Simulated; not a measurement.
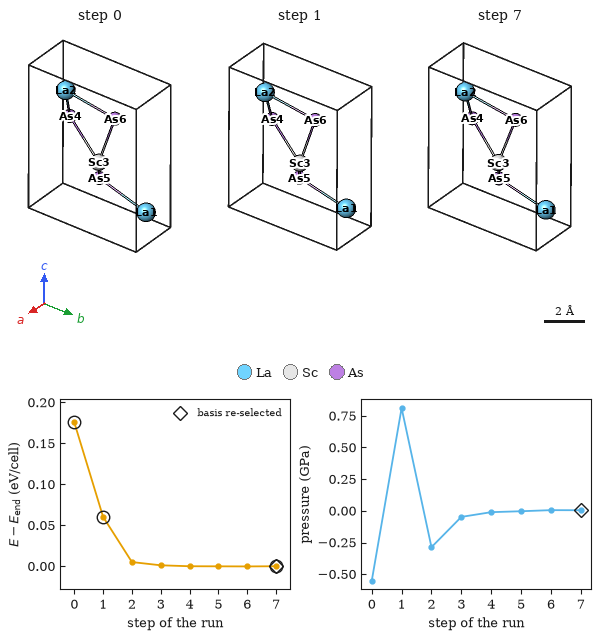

Frames of a relaxation of a crystal of La2ScAs3 (built on the Ca2ZnGa3-8 type type), marked on the history of the run. Style: ball-and-stick. Shown: the cell of the calculation, reduced to other axes, slightly off an axis. Lengths and directions refer to the drawn axes.

Case: shaken.

These are results of DFT, PBEsol, plane waves, PAW, not measurements.

Input file:
```yaml
crystal:
  lattice:
    - [5.4266627771, -1.9808693087, 0.9652969341]
    - [5.448610879, 2.0434727916, 0.9719000354]
    - [-4.2456252401, -0.0124994714, 6.3266714607]
  atoms:
    - { symbol: La, position: [0.5330273844, 0.5500410049, 0.8412317069] }
    - { symbol: La, position: [0.3822257617, 0.4030913599, 0.1802486189] }
    - { symbol: Sc, position: [0.1970012591, 0.2224951476, 0.5388350285] }
    - { symbol: As, position: [0.9832190429, 0.9309570018, 0.490946478] }
    - { symbol: As, position: [0.7984711196, 0.7977445926, 0.8035323496] }
    - { symbol: As, position: [0.1405916336, 0.0845043914, 0.1491475803] }
kpoints:
  mp_grid: { grid: [6, 6, 4] }
hamiltonian:
  xc: pbesol
scf:
  occupations: { method: fermi_dirac, width: 0.05 }
relax:
  f_tol: 0.01
  cell: {}
  max_steps: 120
```

Launched with:
```bash
dft run input.yaml --threads 2 --pin off --max-ram 2211MiB --backend cpu --events-out ev --progress --plain --runs-dir out
```

Describe the path.

Answer. The energy falls by 0.176 eV per cell of the calculation in 6 accepted moves (7 points after the start). Largest force component: 0.82 eV/Å at the start, 0.002 eV/Å at the end. Pressure: −0.55 GPa at the start and 0.00 GPa at the end. The SCF was repeated once at an unchanged geometry on a basis and grid sized afresh for the cell, which shifted the energy by 0.2 meV per cell of the calculation at most. The atom that moves furthest relative to the cell is As4 (0.14 Å along [−2 2 −1]). By element the largest moves are As 0.14 Å, La 0.12 Å, Sc 0.07 Å. The volume changes by −2.1 %, with a 4.024 → 4.002 Å (−0.5 %), b 5.857 → 5.851 Å (−0.1 %), c 7.619 → 7.496 Å (−1.6 %), α 112.3° → 111.6°, β 90.2° → 90.0°, γ 109.4° → 110.0°. Near-neighbour distances that change, for instance: La1–As4 3.259 → 3.031 Å, Sc3–As4 3.601 → 3.408 Å, La1–As6 2.849 → 3.040 Å, La2–As4 2.869 → 2.998 Å. Among the angles between lasting bonds that change: La1–As6–Sc3 131.4° → 138.7°, Sc3–As4–Sc3 148.2° → 142.5°, As4–Sc3–As4 148.2° → 142.5°. The space group (tolerance 0.01 Å) goes from P1 (No. 1) to Cm (No. 8). Energy changes below include the shifts from bases selected anew. From step 0 to 1: La1 moves most (0.19 Å), volume −2.4 %, energy −0.115 eV per cell of the calculation. From step 1 to 7: Sc3 moves most (0.08 Å), volume +0.4 %, energy −60.3 meV per cell of the calculation.

```json
{"step": "0", "E − E(0), meV/atom": "0.00", "largest force component, eV/Å": "0.8221", "pressure, GPa": "-0.55", "volume, Å³/atom": "25.832", "note": ""}
{"step": "1", "E − E(0), meV/atom": "-19.22", "largest force component, eV/Å": "0.6106", "pressure, GPa": "0.81", "volume, Å³/atom": "25.199", "note": ""}
{"step": "2", "E − E(0), meV/atom": "-28.42", "largest force component, eV/Å": "0.1092", "pressure, GPa": "-0.29", "volume, Å³/atom": "25.448", "note": ""}
{"step": "3", "E − E(0), meV/atom": "-29.08", "largest force component, eV/Å": "0.0333", "pressure, GPa": "-0.05", "volume, Å³/atom": "25.350", "note": ""}
{"step": "4", "E − E(0), meV/atom": "-29.27", "largest force component, eV/Å": "0.0144", "pressure, GPa": "-0.01", "volume, Å³/atom": "25.315", "note": ""}
{"step": "5", "E − E(0), meV/atom": "-29.29", "largest force component, eV/Å": "0.0155", "pressure, GPa": "0.00", "volume, Å³/atom": "25.290", "note": ""}
{"step": "6", "E − E(0), meV/atom": "-29.31", "largest force component, eV/Å": "0.0020", "pressure, GPa": "0.01", "volume, Å³/atom": "25.298", "note": ""}
{"step": "7", "E − E(0), meV/atom": "-29.27", "largest force component, eV/Å": "0.0020", "pressure, GPa": "0.00", "volume, Å³/atom": "25.298", "note": "same geometry, new basis"}
```

Timing: the PBEsol relaxation behind this (6 atoms in its input) took 2.9 min of wall time on 2 threads of Arm Neoverse V2, with a peak memory of 0.72 GiB. The host was shared, and the program was a development build.
